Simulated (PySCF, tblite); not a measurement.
# C₇H₁₃PS: geometry, infrared bands and NMR shifts

What infrared bands and NMR shifts should C₇H₁₃PS (`CC#C[P@@H](=S)C(C)(C)C`) show?

Programs: tblite 0.8.0 and PySCF 2.14.0, with density-fitted response routines of our own. Each step states its level of theory. These are calculated values for one molecule in the gas phase, unless marked as measured. Atoms count from 0, in the outputs and in this text.

**1. Starting geometry**

22 atoms, charge 0, multiplicity 1; geometry from: force field or distance geometry start.

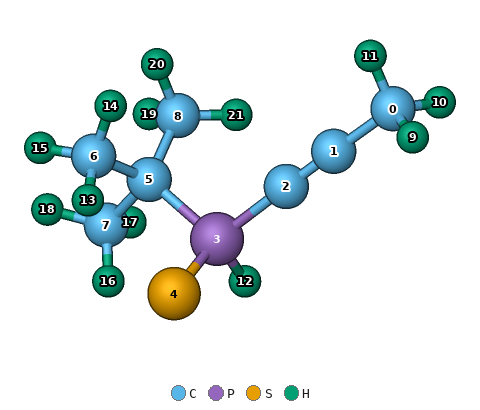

The starting geometry (carbon blue, phosphorus purple, sulfur amber, hydrogen teal), atoms numbered; sticks join atoms by distance.

**2. Geometry optimisation with GFN2-xTB**

What the job is given:

```
{"job": {"kind": "relax", "xc": "GFN2-xTB", "basis": "xTB"}, "charge": 0, "multiplicity": 1}
C      4.000100     0.934600     0.617400
C      2.739600     0.256200     0.199000
C      1.745200    -0.315400    -0.122100
P      0.273900    -1.153300    -0.634500
S      0.111000    -2.673600     0.190600
C     -1.146600    -0.168700    -0.179100
C     -1.583600    -0.397600     1.265900
C     -2.294100    -0.699000    -1.024000
C     -1.030900     1.288200    -0.482800
H      4.740800     0.182700     0.973700
H      4.445500     1.485800    -0.241200
H      3.758800     1.607500     1.450800
H      0.258800    -1.342300    -2.028400
H     -1.334400    -1.435900     1.549500
H     -1.062300     0.285400     1.983200
H     -2.696100    -0.259400     1.310700
H     -2.056400    -1.789600    -1.143700
H     -2.362200    -0.171900    -1.994100
H     -3.256000    -0.668400    -0.449500
H     -1.952400     1.591200    -1.053100
H     -1.147100     1.865800     0.484300
H     -0.162100     1.597300    -1.074200
```

Started as:

```console
OMP_NUM_THREADS=1 python probes_run.py task.json out
```

This one command runs all jobs of the session in turn.

**Question.** This job is followed by: GFN2-xTB harmonic vibrations, gas phase; GIAO PBE0/pcSseg-1 NMR shielding, non-relativistic, gas phase. Predict these results of the whole session: strongest single infrared mode (GFN2-xTB); zero-point energy (GFN2-xTB); ¹³C shifts against TMS (PBE0/pcSseg-1, means over atoms taken as alike); ¹H shifts against TMS (PBE0/pcSseg-1, means over atoms taken as alike); ³¹P shifts against H3PO4 (PBE0/pcSseg-1); ³³S shifts against CS2 (PBE0/pcSseg-1).

As calculated:

| quantity | value |
| --- | --- |
| strongest single infrared mode (GFN2-xTB) | 873 cm⁻¹, 209 km/mol |
| zero-point energy (GFN2-xTB) | 111.5 kcal/mol |
| ¹³C shifts against TMS (PBE0/pcSseg-1, means over atoms taken as alike) | 115.0, 79.2, 39.3, 24.8, 5.9 ppm |
| ¹H shifts against TMS (PBE0/pcSseg-1, means over atoms taken as alike) | 6.95, 2.20, 1.17 ppm |
| ³¹P shifts against H3PO4 (PBE0/pcSseg-1) | -0.8 ppm |
| ³³S shifts against CS2 (PBE0/pcSseg-1) | -263 ppm |

Over 165 steps the energy fell by 2.179 eV; of the close pairs, P3–S4 changed most, 1.737 to 1.931 Å. All 60 modes are real, so the xTB geometry is a minimum. The strongest single mode, at 873 cm⁻¹, moves mainly H12. GFN2-xTB is a fitted tight-binding method: band positions and strengths are rough. Its intensities can rank the bands wrongly.

Wall time with 22 atoms in the input: PBE0/pcSseg-1 NMR shielding in PySCF, 82 s, on one thread of Arm Neoverse N1. The hosts were shared with other jobs, which can slow a run.
